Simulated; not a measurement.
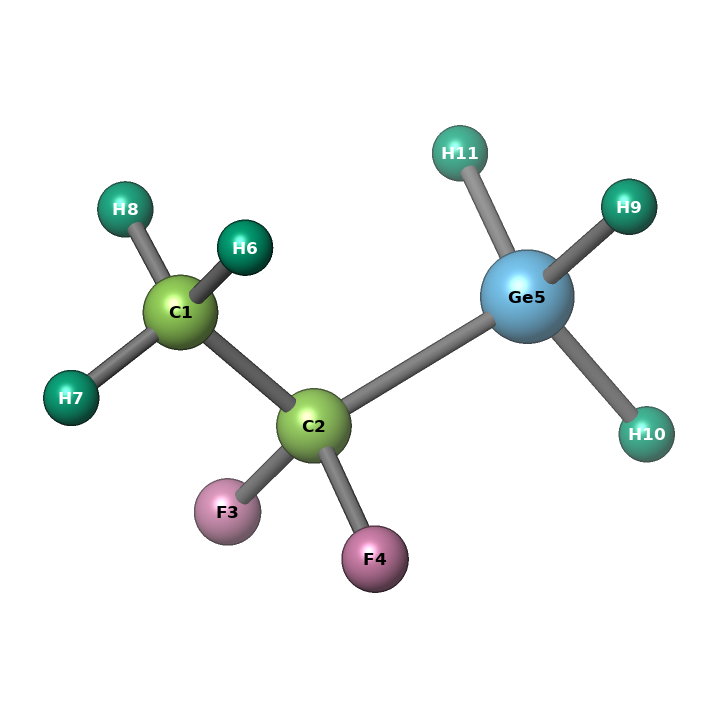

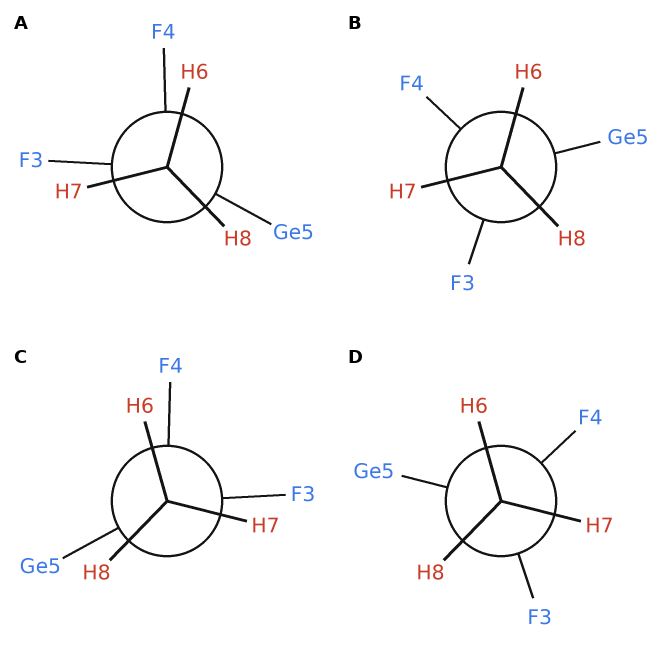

Depth is shown by fading: the farther an atom, the more it takes the colour of the background. Bonds that would overlap in a projection are set slightly apart. Computed geometry: PBE0-D4/def2-TZVP optimisation. No frequency run is at hand to confirm it as a minimum.

> Which Newman projection shows the view along C1–C2, with C1 in front?

D. The torsion angle H6–C1–C2–Ge5 is −60°, synclinal (gauche).

The PBE0-D4/def2-TZVP relaxation behind this (11 atoms in its input) took 30 s of wall time on 4 threads of Arm Neoverse V2. The host was shared with other jobs. The program was a development build.
